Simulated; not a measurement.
**SrB2: a trial structure relaxed**

The task: take a trial cell of SrB2 to zero force and stress.

Method: DFT PBE, scalar-relativistic, plane waves, PAW.

## 1. Starting point

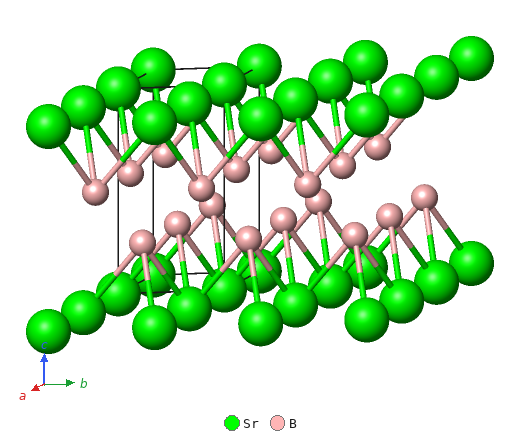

The starting structure, seen slightly off an axis (strontium green, boron pink). 3×3×1 cells are drawn. Atoms on the faces are drawn again on the opposite ones.

Coordinates:

```cif
data_structure
_symmetry_space_group_name_H-M 'P 1'
_symmetry_Int_Tables_number 1
_cell_length_a 3.4935
_cell_length_b 3.4935
_cell_length_c 6.7365
_cell_angle_alpha 90.000
_cell_angle_beta 90.000
_cell_angle_gamma 120.000
_cell_volume 71.20
loop_
_atom_site_label
_atom_site_type_symbol
_atom_site_fract_x
_atom_site_fract_y
_atom_site_fract_z
_atom_site_occupancy
Sr1 Sr 0.00000 0.00000 0.00000 1
B1 B 0.33333 0.66667 0.35739 1
B2 B 0.66667 0.33333 0.64261 1
```

The cell is invented: close-packed layers stacked ABC|A (P-3m1, No. 164). Its size is a rough estimate.

## 2. The guess as it stands, on a coarse mesh

File input.yaml:

```yaml
crystal:
  lattice:
    - [3.49350227, 0.0, 0.0]
    - [-1.74675113, 3.02546171, 0.0]
    - [0.0, 0.0, 6.73645083]
  atoms:
    - { symbol: Sr, position: [0.0, 0.0, 0.0] }
    - { symbol: B, position: [0.33333333, 0.66666667, 0.35738586] }
    - { symbol: B, position: [0.66666667, 0.33333333, 0.64261414] }
basis:
  ecutwfc: 420
kpoints:
  mp_grid: { grid: [6, 6, 4] }
hamiltonian:
  xc: pbe
scf:
  occupations: { method: gaussian, width: 0.1 }
  lower_state_search: "off"
output:
  forces: true
  stress: true
  eigenvalues: true
```

On the command line:

```
$ dft run input.yaml --threads 1 --pin off --max-ram 2048MiB --backend cpu --events-out ev --progress --plain --runs-dir out
```

The log of the run, cut to the lines that bear on the results:

```text
Warning: RAYON_NUM_THREADS=1 ignored (pool sized by the plan → 1); use --threads N
[...]
Pseudopotentials: kind: paw
Pseudopotential: Sr, paw, valence charge 10, recommended cutoff 420 eV (normal), Sr.paw
Pseudopotential: B, paw, valence charge 3, recommended cutoff 420 eV (normal), B.paw
Functional definition: PBE
[...]
Crystal: 3 atoms, lattice volume = 71.201 Å³
Basis set: ecut = 420 eV, 1373 PW (Γ), exchange–correlation on 48×48×96 points (8 copies of the dense FFT grid, shifted against one another)
Bands: 12, of which v1, the nominal top of the filled ones, is band 8 counted from 1 (7 counted from 0)
Symmetry: 12 space group operations
Space group: P-3m1 (ITA 164), of the structure as read, at distance tolerance 4.1e-5 Å
k-points: 24 of 144
[...]
SCF iter   1: F=—  HF=-3849.329409 eV  |F-HF|=—  |Δ(HF+E_count)|=         —  Δρ=5.23e-3  dr2=1.09e-1  ethr=1.77e-3  ⟨swp⟩=8.7  Hψ=2183  notcnv=0
[...]
SCF iter   8: F=-3849.318110 eV  HF=-3849.318110 eV  |F-HF|=9.46e-9  |Δ(HF+E_count)|=   1.14e-8  Δρ=3.65e-6  dr2=1.22e-8  ethr=3.60e-10  ⟨swp⟩=3.0  Hψ=1177  notcnv=0
[...]
SCF converged after 8 iterations
Free energy (F): -3849.318110 eV
[...]
E sigma→0 (E₀):  -3849.313937 eV
Entropy (-TS):   -0.008346 eV (-2.782 meV/atom)
Fermi energy:    5.049274 eV
[...]
--- Forces (eV/Å), atoms counted from 1 ---
  atom   1  Sr     0.00000000     0.00000000     0.00000000
  atom   2  B     -0.00000000    -0.00000000     1.29896761
  atom   3  B      0.00000000     0.00000000    -1.29896761
[...]
--- Stress (GPa, compression-positive) ---
       -1.951995      -0.000000       0.000000
       -0.000000      -1.951995      -0.000000
        0.000000      -0.000000     -20.323882
  P = ⅓ Tr σ = -8.0760 GPa (-80.760 kbar)
--- Band table (eV; the first three rows and the last of 24) ---
  k-point 0: bands = ["-30.8071", "-12.7670", "-12.4279", "-12.4279", "-2.6961", "0.3766", "2.3385", "6.3174", "7.2248", "7.2248", "8.7916", "8.8081"]
[...]
```

Wall time 1.7 s (1 thread of Arm Neoverse V1, shared host); peak memory 0.3 GiB.

Read-out: pressure -8.1 GPa, largest force 1.30 eV/Å, gap on this mesh none (metal). A guess like this is first relaxed loosely on the coarse mesh.

## 3. A loose first relaxation

Changes to input.yaml since step 2:

```diff
@@ -22 +22,6 @@
   eigenvalues: true
+relax:
+  adjacent_minimum: "off"
+  f_tol: 0.04
+  max_steps: 70
+  cell: { stress_tol: 0.4 }
```

On the command line:

```
$ dft run input.yaml --threads 1 --pin off --max-ram 2048MiB --backend cpu --events-out ev --progress --plain --runs-dir out
```

The log of the run:

```text
Warning: RAYON_NUM_THREADS=1 ignored (pool sized by the plan → 1); use --threads N
Engine: dft, aarch64-unknown-linux-gnu
[... 4 set-up lines as earlier in the session ...]
  parameter kappa = 0.804
  parameter beta = 0.06672455060314922
  exchange = pbe_x(kappa = kappa, mu = beta*pi^2/3)
  correlation = pbe_c(beta = beta)
Crystal: 3 atoms, lattice volume = 71.201 Å³
Basis set: ecut = 420 eV, 1373 PW (Γ), exchange–correlation on 48×48×96 points (8 copies of the dense FFT grid, shifted against one another)
Bands: 12, of which v1, the nominal top of the filled ones, is band 8 counted from 1 (7 counted from 0)
[... 2 set-up lines as earlier in the session ...]
k-points: 24 of 144
Non-local potential: Sr, projectors of the file, l = 0: 3, l = 1: 2, l = 2: 2
Non-local potential: B, projectors of the file, l = 0: 2, l = 1: 2, l = 2: 1
PAW form: soft (Blöchl's): semilocal exchange-correlation on the pseudo side does not see the compensation charge
PAW one-centre angular grid: Sr, 110 points (default); XC on 64 Gauss nodes
PAW one-centre angular grid: B, 110 points (default); XC on 64 Gauss nodes
Initial density: superposition of atomic densities (neutral atoms: chi_scale 0, normalization atom), corrected by the library's trained network
Initial wavefunctions: pseudopotential atomic-orbital guess
Functional: x = pbe(κ = 0.804, μ = 0.2195149727645171), c = pbe(β = 0.06672455060314922)
SCF iter   1: F=—  HF=-3849.329409 eV  |F-HF|=—  |Δ(HF+E_count)|=         —  Δρ=5.23e-3  dr2=1.09e-1  ethr=1.77e-3  ⟨swp⟩=8.7  Hψ=2183  notcnv=0
preconditioner: auto → none  [insulator: Δε(μ)=0.137 eV  Ē_g=4.709 eV  σ=0.100 eV  W_gap=0.63  n_scr=10 (ndim 8)  ℏωp=12.4 eV  f_vac=0.000  D(μ)=2.07/eV (n_scr^D=22)  ε∞_Penn≈8.0]
SCF iter   2: F=—  HF=-3849.344664 eV  |F-HF|=—  |Δ(HF+E_count)|=   1.53e-2  Δρ=5.65e-3  dr2=1.84e-1  ethr=6.84e-4  ⟨swp⟩=2.0  Hψ=531  notcnv=0  defer=4
SCF iter   3: F=—  HF=-3849.319344 eV  |F-HF|=—  |Δ(HF+E_count)|=   2.53e-2  Δρ=1.97e-3  dr2=1.43e-2  ethr=6.84e-4  ⟨swp⟩=2.0  Hψ=374  notcnv=0  defer=4
SCF iter   4: F=—  HF=-3849.318248 eV  |F-HF|=—  |Δ(HF+E_count)|=   1.10e-3  Δρ=5.45e-4  dr2=1.23e-3  ethr=8.95e-5  ⟨swp⟩=1.9  Hψ=326  notcnv=0  defer=4
SCF iter   5: F=—  HF=-3849.318116 eV  |F-HF|=—  |Δ(HF+E_count)|=   1.32e-4  Δρ=1.99e-4  dr2=1.39e-4  ethr=7.71e-6  ⟨swp⟩=1.1  Hψ=294  notcnv=0  defer=4
SCF iter   6: F=—  HF=-3849.318097 eV  |F-HF|=—  |Δ(HF+E_count)|=   1.89e-5  Δρ=1.85e-5  dr2=2.18e-7  ethr=8.68e-7  ⟨swp⟩=1.6  Hψ=311  notcnv=0  defer=4
SCF iter   7: F=—  HF=-3849.318110 eV  |F-HF|=—  |Δ(HF+E_count)|=   1.32e-5  Δρ=8.63e-6  dr2=5.75e-8  ethr=6.25e-10  ⟨swp⟩=7.8  Hψ=1570  notcnv=0
SCF iter   8: F=-3849.318110 eV  HF=-3849.318110 eV  |F-HF|=9.44e-9  |Δ(HF+E_count)|=   1.14e-8  Δρ=3.65e-6  dr2=1.22e-8  ethr=3.59e-10  ⟨swp⟩=3.0  Hψ=1179  notcnv=0
SCF 1 converged in 8 iterations: F = -3849.318110 eV  dr2 = 1.22e-8
relax step   1: F+E_penalty+E_count = -3849.31811010 eV  Δ(F+E_penalty+E_count) = +0.000e0 eV  max|allowed force component| = 1.299e0 eV/Å  Δτ_max = 0.0000 Å  P = -8.076 GPa  Ω = 71.201 Å³  (8 SCF iters, dr2 threshold 1.00e-7 eV, accepted)
Crystal: 3 atoms, lattice volume = 67.249 Å³
Basis set: ecut = 420 eV, 1323 PW (Γ), exchange–correlation on 48×48×96 points (8 copies of the dense FFT grid, shifted against one another)
Initial density: handed on by an earlier stage of this run
Initial wavefunctions: those handed on with the density
iter 1 solved again at ethr=4.65e-4 eV; its pass at ethr=3.10e-3 eV (dr2=7.44e-2 eV) is discarded
SCF iter   1: F=—  HF=-3850.125342 eV  |F-HF|=—  |Δ(HF+E_count)|=         —  Δρ=8.66e-3  dr2=7.46e-2  ethr=4.65e-4  ⟨swp⟩=1.0  Hψ=2493  notcnv=0
preconditioner: auto → Kerker (q_TF=auto, 2.148 Å⁻¹)  [metal: Δε(μ)=0.080 eV  Ē_g=4.952 eV  σ=0.100 eV  W_gap=0.41  n_scr=10 (ndim 8)  ℏωp=12.8 eV  f_vac=0.000  D(μ)=2.91/eV (n_scr^D=22)]
SCF iter   2: F=—  HF=-3850.111342 eV  |F-HF|=—  |Δ(HF+E_count)|=   1.40e-2  Δρ=4.36e-3  dr2=1.92e-2  ethr=4.65e-4  ⟨swp⟩=1.1  Hψ=296  notcnv=0
SCF iter   3: F=—  HF=-3850.107219 eV  |F-HF|=—  |Δ(HF+E_count)|=   4.12e-3  Δρ=6.48e-4  dr2=3.11e-4  ethr=1.20e-4  ⟨swp⟩=2.0  Hψ=363  notcnv=0
SCF iter   4: F=—  HF=-3850.107348 eV  |F-HF|=—  |Δ(HF+E_count)|=   1.28e-4  Δρ=1.61e-4  dr2=3.13e-5  ethr=1.94e-6  ⟨swp⟩=2.3  Hψ=410  notcnv=0
SCF iter   5: F=—  HF=-3850.107369 eV  |F-HF|=—  |Δ(HF+E_count)|=   2.14e-5  Δρ=3.51e-5  dr2=7.03e-7  ethr=1.96e-7  ⟨swp⟩=2.9  Hψ=464  notcnv=0
SCF iter   6: F=-3850.107369 eV  HF=-3850.107369 eV  |F-HF|=2.32e-9  |Δ(HF+E_count)|=   2.25e-7  Δρ=9.69e-6  dr2=1.08e-7  ethr=1.87e-9  ⟨swp⟩=7.2  Hψ=1601  notcnv=0
SCF 2 converged in 6 iterations: F = -3850.107369 eV  dr2 = 1.08e-7
relax step   2: F+E_penalty+E_count = -3850.10736941 eV  Δ(F+E_penalty+E_count) = -7.893e-1 eV  max|allowed force component| = 1.511e0 eV/Å  Δτ_max = 0.1133 Å  P = -9.614 GPa  Ω = 67.249 Å³  energy of the carried Pulay correction = +1.115e-3 eV  (6 SCF iters, dr2 threshold 3.00e-7 eV, accepted)
Crystal: 3 atoms, lattice volume = 63.098 Å³
Basis set: ecut = 420 eV, 1263 PW (Γ), exchange–correlation on 48×48×96 points (8 copies of the dense FFT grid, shifted against one another)
iter 1 solved again at ethr=1.46e-4 eV; its pass at ethr=3.10e-3 eV (dr2=2.33e-2 eV) is discarded
SCF iter   1: F=—  HF=-3851.015932 eV  |F-HF|=—  |Δ(HF+E_count)|=         —  Δρ=6.85e-3  dr2=2.33e-2  ethr=1.46e-4  ⟨swp⟩=1.6  Hψ=2574  notcnv=0
preconditioner: auto → none  [insulator: Δε(μ)=0.126 eV  Ē_g=5.289 eV  σ=0.100 eV  W_gap=0.63  n_scr=10 (ndim 8)  ℏωp=13.2 eV  f_vac=0.000  D(μ)=1.43/eV (n_scr^D=2)  ε∞_Penn≈7.2]
SCF iter   2: F=—  HF=-3851.012077 eV  |F-HF|=—  |Δ(HF+E_count)|=   3.85e-3  Δρ=2.80e-3  dr2=4.46e-3  ethr=1.46e-4  ⟨swp⟩=2.0  Hψ=353  notcnv=0
SCF iter   3: F=—  HF=-3851.012956 eV  |F-HF|=—  |Δ(HF+E_count)|=   8.79e-4  Δρ=1.58e-3  dr2=5.66e-3  ethr=2.79e-5  ⟨swp⟩=2.0  Hψ=360  notcnv=0
SCF iter   4: F=—  HF=-3851.011908 eV  |F-HF|=—  |Δ(HF+E_count)|=   1.05e-3  Δρ=5.04e-4  dr2=1.25e-4  ethr=2.79e-5  ⟨swp⟩=2.0  Hψ=343  notcnv=0
SCF iter   5: F=—  HF=-3851.011935 eV  |F-HF|=—  |Δ(HF+E_count)|=   2.75e-5  Δρ=6.17e-5  dr2=1.52e-6  ethr=7.82e-7  ⟨swp⟩=2.1  Hψ=372  notcnv=0
SCF iter   6: F=-3851.011937 eV  HF=-3851.011937 eV  |F-HF|=2.17e-8  |Δ(HF+E_count)|=   1.22e-6  Δρ=9.79e-6  dr2=4.17e-8  ethr=1.87e-9  ⟨swp⟩=7.5  Hψ=1706  notcnv=0
SCF 3 converged in 6 iterations: F = -3851.011937 eV  dr2 = 4.17e-8
relax step   3: F+E_penalty+E_count = -3851.01193655 eV  Δ(F+E_penalty+E_count) = -9.046e-1 eV  max|allowed force component| = 1.747e0 eV/Å  Δτ_max = 0.1169 Å  P = -10.678 GPa  Ω = 63.098 Å³  energy of the carried Pulay correction = +2.358e-3 eV  (6 SCF iters, dr2 threshold 3.00e-7 eV, accepted)
[... from here on, the SCF cycles and remarks between the steps are left out ...]
relax step   4: F+E_penalty+E_count = -3851.94571156 eV  Δ(F+E_penalty+E_count) = -9.338e-1 eV  max|allowed force component| = 2.265e0 eV/Å  Δτ_max = 0.1252 Å  P = -11.153 GPa  Ω = 58.813 Å³  energy of the carried Pulay correction = +3.724e-3 eV  (6 SCF iters, dr2 threshold 3.00e-7 eV, accepted)
relax step   5: F+E_penalty+E_count = -3853.17932473 eV  Δ(F+E_penalty+E_count) = -1.234e0 eV  max|allowed force component| = 2.771e0 eV/Å  Δτ_max = 0.1500 Å  P = -12.090 GPa  Ω = 54.631 Å³  energy of the carried Pulay correction = +5.147e-3 eV  (8 SCF iters, dr2 threshold 3.00e-7 eV, accepted)
relax step   6: F+E_penalty+E_count = -3854.41338123 eV  Δ(F+E_penalty+E_count) = -1.234e0 eV  max|allowed force component| = 2.328e0 eV/Å  Δτ_max = 0.1639 Å  P = -11.443 GPa  Ω = 50.581 Å³  energy of the carried Pulay correction = +6.619e-3 eV  (6 SCF iters, dr2 threshold 3.00e-7 eV, accepted)
relax step   7: F+E_penalty+E_count = -3855.21693088 eV  Δ(F+E_penalty+E_count) = -8.035e-1 eV  max|allowed force component| = 1.249e0 eV/Å  Δτ_max = 0.1516 Å  P = -7.685 GPa  Ω = 46.031 Å³  energy of the carried Pulay correction = +8.394e-3 eV  (9 SCF iters, dr2 threshold 3.00e-7 eV, accepted)
relax step   8: F+E_penalty+E_count = -3855.52210804 eV  Δ(F+E_penalty+E_count) = -3.052e-1 eV  max|allowed force component| = 5.018e-1 eV/Å  Δτ_max = 0.0925 Å  P = -0.516 GPa  Ω = 41.902 Å³  energy of the carried Pulay correction = +1.013e-2 eV  (6 SCF iters, dr2 threshold 3.00e-7 eV, accepted)
relax step   9: F+E_penalty+E_count = -3855.53773463 eV  Δ(F+E_penalty+E_count) = -1.563e-2 eV  max|allowed force component| = 1.244e-1 eV/Å  Δτ_max = 0.0591 Å  P = +0.159 GPa  Ω = 41.595 Å³  energy of the carried Pulay correction = +1.026e-2 eV  (5 SCF iters, dr2 threshold 3.00e-7 eV, accepted)
relax step  10: F+E_penalty+E_count = -3855.53851169 eV  Δ(F+E_penalty+E_count) = -7.771e-4 eV  max|allowed force component| = 2.905e-3 eV/Å  Δτ_max = 0.0119 Å  P = -0.146 GPa  Ω = 41.722 Å³  energy of the carried Pulay correction = +1.020e-2 eV  (4 SCF iters, dr2 threshold 3.00e-7 eV, accepted)
Basis set: ecut = 420 eV, 855 PW (Γ), exchange–correlation on 48×48×60 points (8 copies of the dense FFT grid, shifted against one another)
Initial wavefunctions: pseudopotential atomic-orbital guess (no wavefunctions were taken with the density)
iter 1 solved again at ethr=2.70e-6 eV; its pass at ethr=3.10e-3 eV (dr2=4.32e-4 eV) is discarded
SCF iter   1: F=—  HF=-3855.535933 eV  |F-HF|=—  |Δ(HF+E_count)|=         —  Δρ=2.17e-4  dr2=1.98e-6  ethr=2.70e-6  ⟨swp⟩=3.2  Hψ=3020  notcnv=0
eigensolver tolerance schedule: the retry pair's looser diagonalisation over-reported the residual by 217.03 of it (diagonalisation noise at 0.23 of the residual, at the tolerance the schedule requests for it); recorded, not acted on — ethr = c·dr2/N_el stays at c = 1.0e-1
preconditioner: auto → none  [insulator: Δε(μ)=0.143 eV  Ē_g=13.377 eV  σ=0.100 eV  W_gap=0.67  n_scr=8 (ndim 8)  ℏωp=21.5 eV  f_vac=0.000  D(μ)=1.22/eV (n_scr^D=8)  ε∞_Penn≈3.6]
SCF iter   2: F=—  HF=-3855.535942 eV  |F-HF|=—  |Δ(HF+E_count)|=   9.10e-6  Δρ=1.11e-4  dr2=5.62e-7  ethr=1.24e-8  ⟨swp⟩=2.1  Hψ=437  notcnv=0
SCF iter   3: F=—  HF=-3855.535948 eV  |F-HF|=—  |Δ(HF+E_count)|=   6.05e-6  Δρ=2.06e-5  dr2=3.86e-7  ethr=3.51e-9  ⟨swp⟩=2.8  Hψ=456  notcnv=0
SCF iter   4: F=-3855.535948 eV  HF=-3855.535948 eV  |F-HF|=5.01e-10  |Δ(HF+E_count)|=   3.34e-8  Δρ=2.34e-6  dr2=9.75e-10  ethr=1.20e-11  ⟨swp⟩=6.4  Hψ=1741  notcnv=0
SCF 11 converged in 4 iterations: F = -3855.535948 eV  dr2 = 9.75e-10
relax step  11: F+E_penalty+E_count = -3855.53594781 eV  Δ(F+E_penalty+E_count) = +2.564e-3 eV  max|allowed force component| = 2.646e-3 eV/Å  Δτ_max = 0.0000 Å  P = -0.209 GPa  Ω = 41.722 Å³  stress off target by 3.94e-1 GPa  SCF on the basis re-selected at this cell (its energy is not comparable with the rows above)  (4 SCF iters)
basis re-selected at this cell: Δ(F+E_penalty+E_count) = +2.564e-3 eV, ΔP = -0.064 GPa vs the last step (what re-selecting the basis moved, of the pressure what is left beyond the Pulay correction that the steps carried, after the strain that the cell walked since its last selection, with what the two solves' SCF thresholds leave and, on support functions, any second-order correction that the steps lacked; it is no measure of the basis error at this ecutwfc). The dense FFT grid was sized anew with the basis: this SCF ran on 24×24×30 points, the steps before it on 24×24×48, so part of this shift can come from that change (see relax.cell in the input reference). This SCF's stress stands 3.94e-1 GPa from its target on what of the cell is left free (relax.cell.stress_tol is 4.00e-1 GPa) and its largest allowed force component is 2.65e-3 eV/Å (relax.f_tol is 4.00e-2 eV/Å): within both
SCF converged after 4 iterations
Free energy (F): -3855.535948 eV
Harris-Foulkes:  -3855.535948 eV  (|F-HF|=5.01e-10)
Internal energy: -3855.529849 eV  (E = F + TS)
E sigma→0 (E₀):  -3855.532898 eV
Entropy (-TS):   -0.006099 eV (-2.033 meV/atom)
Fermi energy:    10.045538 eV
--- Per-component energies (eV) ---
  E_band       = -38.993352
  E_kinetic    = 339.819437
  E_local      = -566.754193  (includes V_loc(G=0)·N_el)
  E_nonlocal   = 225.443198
  E_hartree    = 123.145290
  E_xc         = -237.356144
  E_vxc        = -238.179046  (∫ρ·V_xc dr)
  E_paw        = -2851.536764  (= ΣΔE_a)
  E_vpaw       = -45.613332  (= ΣTr[D̂ρ^β])
  E_aug_tail   = -0.000006  (compensation charges beyond the density's cutoff)
  E_ewald      = -888.290665
  E_smearing   = -0.006099  (= −TS)
  E_closure    = -0.000000  (closes the sum)
  Σ components = -3855.535948   (vs F -3855.535948, Δ=0.00e0)
--- Forces (eV/Å), atoms counted from 1 ---
  atom   1  Sr     0.00000000     0.00000000     0.00000000
  atom   2  B      0.00000000     0.00000000     0.00264587
  atom   3  B     -0.00000000    -0.00000000    -0.00264587
  max |Σ_I F_I| component: 3.70e-17 eV/Å
--- Stress (GPa, compression-positive) ---
       -0.393714      -0.000000       0.000000
       -0.000000      -0.393714       0.000000
        0.000000       0.000000       0.159511
  P = ⅓ Tr σ = -0.2093 GPa (-2.093 kbar)
--- Band table (eV; the first three rows and the last of 24) ---
  k-point 0: bands = ["-24.7273", "-6.7463", "-6.1621", "-6.1621", "0.0563", "8.5985", "9.9115", "10.3849", "10.3849", "15.3409", "15.3409", "15.8889"]
  k-point 1: bands = ["-24.7244", "-6.9060", "-6.1581", "-6.1581", "0.6552", "6.9735", "10.5905", "10.5905", "11.4149", "14.7044", "14.7044", "15.3228"]
  k-point 2: bands = ["-24.7215", "-7.0532", "-6.1541", "-6.1541", "1.3889", "5.8083", "10.8460", "10.8460", "12.4480", "14.0838", "14.0838", "14.7056"]
  k-point 23: bands = ["-24.4569", "-7.2913", "-7.2913", "-6.4562", "3.8447", "3.8447", "7.1011", "10.1865", "10.1865", "16.1469", "16.7926", "16.7926"]
--- Relaxed structure (10 steps of the walk, 10 accepted, 1 SCFs on fresh bases) ---
  F+E_penalty+E_count = -3855.53594781 eV   max|allowed force component| = 2.646e-3 eV/Å   (the final SCF, on the basis selected at the relaxed cell)
  cell:  # Å, volume = 41.7220 Å³
    - [3.3065184109929118, -2.732242773873865e-9, 5.1636203348820934e-17]
    - [-1.6532592031302642, 2.863528943366939, -2.5818101711362074e-17]
    - [9.956906229148612e-17, -1.6455185194835624e-25, 4.406492925032836]
  atoms:
    - { symbol: Sr, position: [-1.2725608427352445e-33, 8.49870342940547e-35, -6.867012594629873e-19] }
    - { symbol: B, position: [0.33333333333333326, 0.6666666666666666, 0.49996303447157897] }
    - { symbol: B, position: [0.6666666666666665, 0.3333333333333333, 0.5000369655284209] }
```

Run time: 18 s. Hardware: 1 thread of Arm Neoverse V1, shared host; peak memory 0.31 GiB.

Relaxation path:

| step | E - E(step 1) (eV/cell) | largest force component (eV/Å) | pressure (GPa) | volume (Å³) |
| --- | --- | --- | --- | --- |
| 1 | 0.0000 | 1.2990 | -8.08 | 71.20 |
| 2 | -0.7893 | 1.5106 | -9.61 | 67.25 |
| 3 | -1.6938 | 1.7474 | -10.68 | 63.10 |
| 4 | -2.6276 | 2.2648 | -11.15 | 58.81 |
| 5 | -3.8612 | 2.7710 | -12.09 | 54.63 |
| 6 | -5.0953 | 2.3278 | -11.44 | 50.58 |
| 7 | -5.8988 | 1.2486 | -7.68 | 46.03 |
| 8 | -6.2040 | 0.5018 | -0.52 | 41.90 |
| 9 | -6.2196 | 0.1244 | 0.16 | 41.60 |
| 10 | -6.2204 | 0.0029 | -0.15 | 41.72 |
| 11 | -6.2178 | 0.0026 | -0.21 | 41.72 |

Step 1 is the start. Step 11 repeats the geometry before it on a plane-wave basis chosen anew for that cell, so its energy need not be comparable with the rows above.

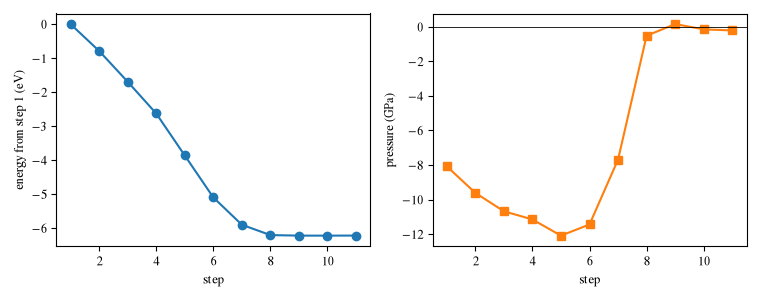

Energy and pressure along the relaxation.

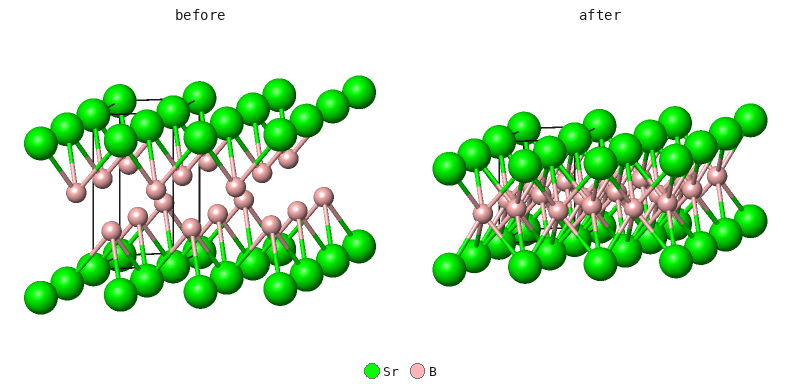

Before and after, at one scale.

|  | before | after | change |
| --- | --- | --- | --- |
| a (Å) | 3.494 | 3.307 | -5.4 % |
| b (Å) | 3.494 | 3.307 | -5.4 % |
| c (Å) | 6.736 | 4.406 | -34.6 % |
| volume (Å³/atom) | 23.73 | 13.91 | -41.4 % |
| shortest distance (Å) | 2.786 | 1.909 | -31.5 % |
| space group (0.01 Å) | P-3m1 | P6/mmm | changed |

(Continued in part 2 of 2.)
